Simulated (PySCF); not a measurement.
**ZrN (doublet): density, localisation and related maps**

```tsv
atom	x (Å)	y (Å)	z (Å)
Zr	0.0000	0.0000	-0.2280
N	0.0000	0.0000	1.4640
```

Core potentials replace the inner electrons of Zr.

Computed with PySCF 2.14.0, PBE0/cc-pVDZ(-PP), non-relativistic Hamiltonian with scalar-relativistic core potentials where named, at a bond length of 1.692 Å.

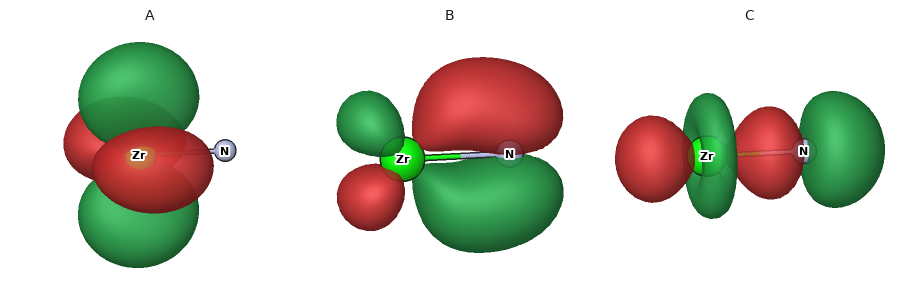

Figure 1. Three frontier β-spin orbitals, each drawn at the value that holds 80 % of its norm (green and red are the two phases), in no order; of a degenerate pair one member is drawn.

Name the orbitals and rank them from lowest to highest energy.

Answer. Orbital B: π, occupied in this spin, −7.30 eV; bonding, with no node between the atoms.
Orbital C: σ, occupied in this spin, −6.65 eV; shared between the atoms (Zr 40 %, N 60 %).
Orbital A: δ, empty in this spin, −1.80 eV; almost wholly on Zr.

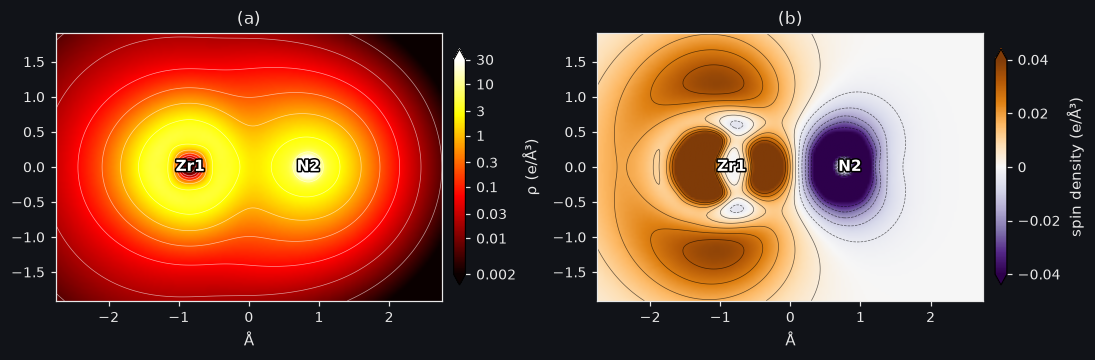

Figure 2. (a) electron density; (b) spin density (α minus β) on a plane that holds the molecular axis.

Read the bonding off the picture.

Answer. Atoms in the plane: Zr and N.
Zr–N (1.69 Å): ρ at the midpoint is about 2 e/Å³.
The unpaired spin (1 electron) lies mostly on Zr1 (about 1.1), in electrons by Hirshfeld's partition, with opposite, polarisation-induced spin on N2.

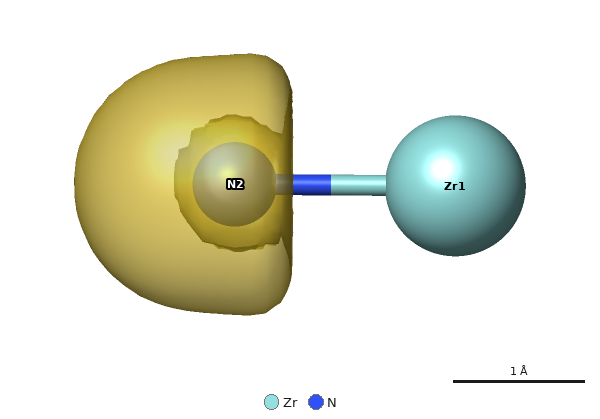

Figure 3. Isosurface of the electron localisation function at 0.75 (yellow), seen from one side. Only the valence region is drawn (cores and ρ < 0.01 e/Å³ removed).

Describe the localisation domains.

Answer. The surface consists of one lobe on N, pointing away from the bonds (non-bonding electrons).


Zr–N (1.69 Å): the ELF peaks at about 0.80 in the valence shell of N, 0.6 Å from its nucleus, and is about 0.50 at the midpoint.

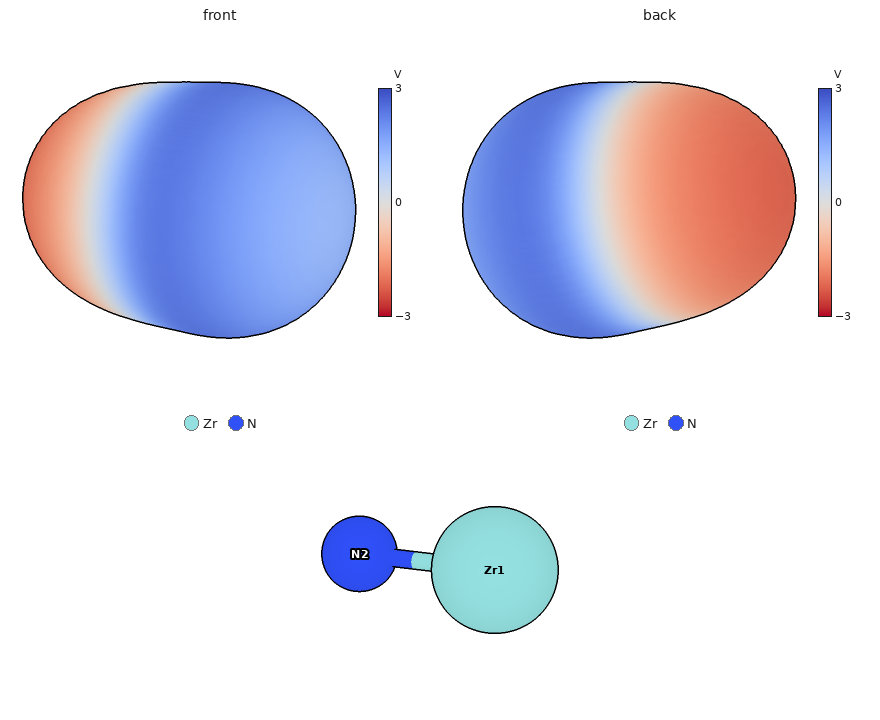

Figure 4. The electrostatic potential painted on the density surface at 0.002 e/bohr³, seen from the front and from behind; the colour scale runs from red (negative) to blue (positive). The bare structure is drawn below in the same view.

Which sites attract a positive test charge, and which a negative one?

Answer. A positive charge is drawn to the negative regions and a negative charge to the positive ones. The most negative region (about −2.2 V) lies over N2, the most positive (about +2.4 V) over Zr1. N2 is a likely acceptor of a hydrogen bond.
